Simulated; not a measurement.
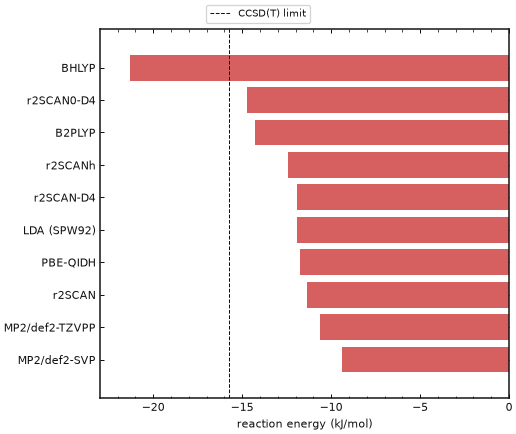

Electronic reaction energy of BNH₂Cl₂ (NB(Cl)Cl) + BH₃O (BO) → B₂NH₄OCl (BOB(N)Cl) + HCl (Cl) (SMILES in brackets) at several levels (functionals in def2-TZVPP unless a basis is named), isolated molecules at PBE0-D4 triple-zeta geometries, minima by their frequencies, no zero-point or thermal terms. The line is frozen-core CCSD(T) at the basis limit (MP2 extrapolated from triple and quadruple zeta, plus CCSD(T) less MP2 in a smaller set). B2PLYP and PBE-QIDH hold a correlation term that converges slowly with the basis, so part of the distance to the limit is basis error. No dispersion term is added to BHLYP, B2PLYP, r2SCANh, PBE-QIDH and r2SCAN. The distance of MP2/def2-TZVPP and MP2/def2-SVP to the limit includes basis error.

> What range do the values span, the line included?

From −21.3 kJ/mol (BHLYP) to −9.4 kJ/mol (MP2/def2-SVP).

> Give the values.

```tsv
level	kJ/mol	less CCSD(T) limit
BHLYP	−21.3	−5.5
r2SCAN0-D4	−14.7	1.0
B2PLYP	−14.3	1.5
r2SCANh	−12.5	3.3
r2SCAN-D4	−11.9	3.8
LDA (SPW92)	−11.9	3.8
PBE-QIDH	−11.7	4.0
r2SCAN	−11.3	4.4
MP2/def2-TZVPP	−10.6	5.1
MP2/def2-SVP	−9.4	6.4
CCSD(T) limit	−15.7	0.0
```

Known limits of this run: one conformer of each flexible molecule.
